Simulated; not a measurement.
Si2H7F: several calculations on one system

**1. Relaxation**

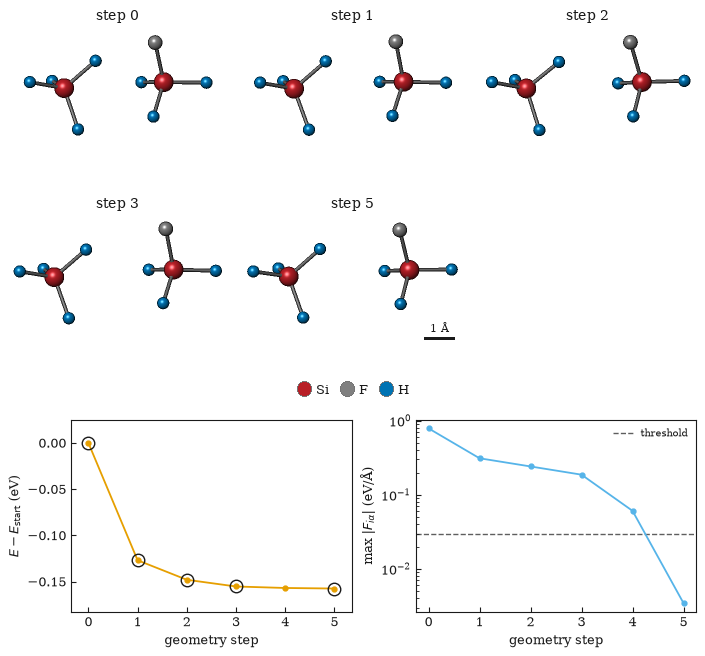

Frames of a relaxation of Si$_{2}$H$_{7}$F, marked on the history of the run. The picture is a ball-and-stick view, seen at a tilt.

The run was meant to prepare an end point of a later path (reaction) calculation, from a guessed geometry; whether the relaxed structure still is that end point isn't judged here.

The calculation used RKS PBE0/def2-SVP. Settings: no spin polarisation; force threshold 0.03 eV/Å; at most 50 steps.

Question: What happens along the run?

Answer: Over 5 geometry steps the energy falls by 0.157 eV. Largest force component: 0.79 eV/Å at the start, 0.0035 eV/Å at the end. The atom that moves furthest after the best rigid fit is an H atom (0.42 Å). Largest moves by element: H 0.42 Å, Si 0.37 Å, F 0.33 Å. Near-neighbour distances that change, for instance: Si–Si 3.431 → 4.162 Å, H–Si 1.472 → 1.493 Å, F–Si 1.611 → 1.626 Å. From step 0 to 1: the F atom moves most (0.20 Å), energy −0.127 eV. From step 1 to 2: an H atom moves most (0.20 Å), energy −0.021 eV. From step 2 to 3: the F atom moves most (0.19 Å), energy −0.007 eV. From step 3 to 5: an H atom moves most (0.09 Å), energy −0.002 eV.

```tsv
step	E − E(0), eV	largest force component, eV/Å
0	0.0000	0.7889
1	-0.1269	0.3115
2	-0.1480	0.2415
3	-0.1553	0.1871
4	-0.1569	0.0608
5	-0.1575	0.0035
```

**2. Relaxation**

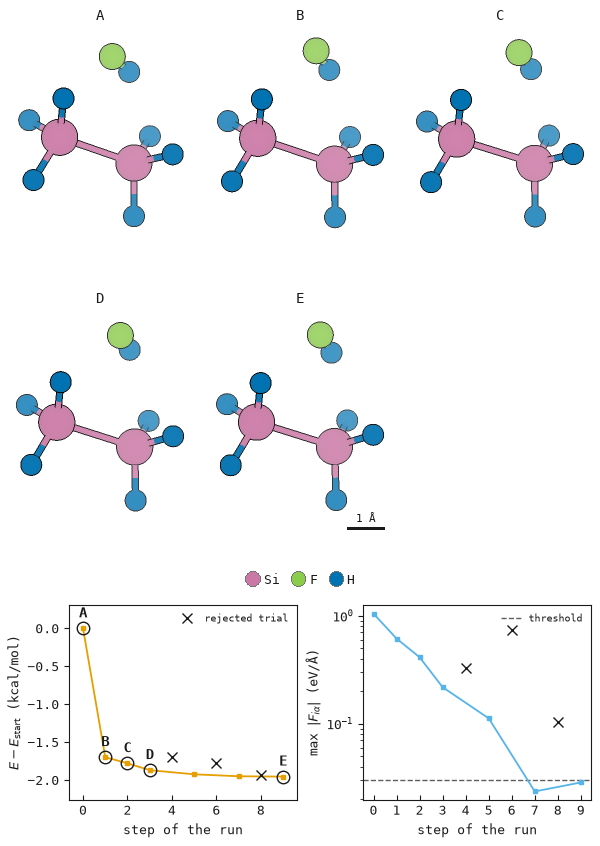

Frames of a relaxation of Si2H7F, marked on the history of the run. The picture is a ball-and-stick view, seen at a tilt.

The run was meant to prepare an end point of a later path (reaction) calculation, from a guessed geometry; whether the relaxed structure still is that end point isn't judged here.

Level of theory: RKS PBE0/def2-SVP. (no spin polarisation; force threshold 0.03 eV/Å; at most 50 steps)

### What happens along the run?

The atom that moves furthest after the best rigid fit is the F atom (0.25 Å). By element the largest moves are F 0.25 Å, Si 0.10 Å, H 0.10 Å. Among the contacts that change: Si–Si 2.258 → 2.350 Å. Over 6 accepted moves (9 points after the start) the energy falls by 1.95 kcal/mol. The largest force component goes from 1 to 0.028 eV/Å. The line search rejected the trial steps at points 4, 6, 8 of the run, counted from 0. The forces were under the threshold at step 7 (counted from 0), but the run went on from there. From step 0 to 1: the F atom moves most (0.19 Å), energy −1.70 kcal/mol. From step 1 to 2: the F atom moves most (0.09 Å), energy −0.08 kcal/mol. From step 2 to 3: F and H atoms move most (0.08 Å), energy −0.09 kcal/mol. From step 3 to 9: an H atom moves most (0.10 Å), energy −0.09 kcal/mol.

**3. Path**

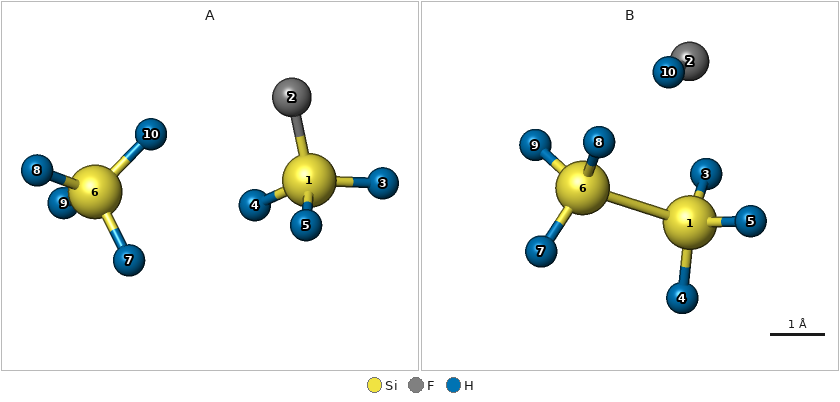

The two relaxed end points of a path for Si₂H₇F, made up at the start of SiH$_{3}$F and SiH$_{4}$. Style: ball-and-stick. Shown at a tilt.

These are results of RKS PBE0/def2-SVP, not measurements.

Settings: 7 movable images; climbing image; force threshold 0.05 eV/Å; iteration limit 60.

Start:
```xyz
10

Si    0.6912   -0.0291   -0.2500
F     1.0090    0.0212    1.3437
H     1.9781    0.0954   -0.9887
H    -0.2108    1.1063   -0.5915
H     0.0363   -1.3287   -0.5639
Si   -3.1239    0.0272    1.4130
H    -3.2187   -0.8612    0.2160
H    -4.0753   -0.4471    2.4606
H    -3.4688    1.4245    1.0170
H    -1.7297   -0.0085    1.9447
```

End:
```xyz
10

Si   -0.3733   -0.0809   -0.4842
F    -0.0512    0.0319    2.6079
H     0.6121    0.9562   -0.0680
H    -0.6016    0.0336   -1.9592
H     0.1647   -1.4455   -0.2004
Si   -2.4165    0.2167    0.6381
H    -3.5835   -0.1305   -0.2292
H    -2.4881   -0.6980    1.8316
H    -2.5774    1.6174    1.1300
H    -0.7979   -0.5010    2.7346
```

> Predict the minimum-energy path and its barrier.

The highest point, image 4, lies 2.61 eV above the start and 1.62 eV above the end; the end is at +0.99 eV relative to the start. Breaking: Si1–F2 (1.63 → 1.94 at the top → 3.11 Å), Si6–H10 (1.49 → 1.81 at the top → 2.74 Å). Forming: F2–H10 (2.80 → 1.19 at the top → 0.93 Å), Si1–Si6 (4.16 → 2.60 at the top → 2.35 Å). The band is converged. At the top, the vibrational analysis gives one imaginary mode (1143i cm⁻¹), as a transition state must have.

Energies of the converged images:

| image | path (Å) | E (eV) |
| --- | --- | --- |
| 0 | 0.00 | 0.000 |
| 1 | 1.07 | 0.004 |
| 2 | 2.13 | 0.066 |
| 3 | 3.19 | 0.765 |
| 4 | 4.26 | 2.611 |
| 5 | 5.05 | 1.564 |
| 6 | 5.85 | 1.076 |
| 7 | 6.65 | 1.008 |
| 8 | 7.44 | 0.994 |

The geometry at the top of the path:

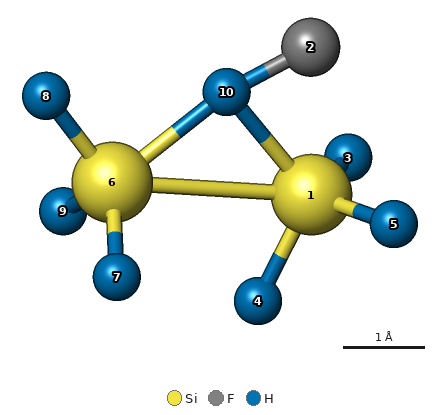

Limits of the set-up: the start holds two separate molecules, 2.8 Å apart at their closest, whose relative position is a soft coordinate and is computed without a dispersion correction.

The run took 4.8 min on 2 threads of Arm Neoverse V1, on a shared host, peak memory 0.18 GiB.
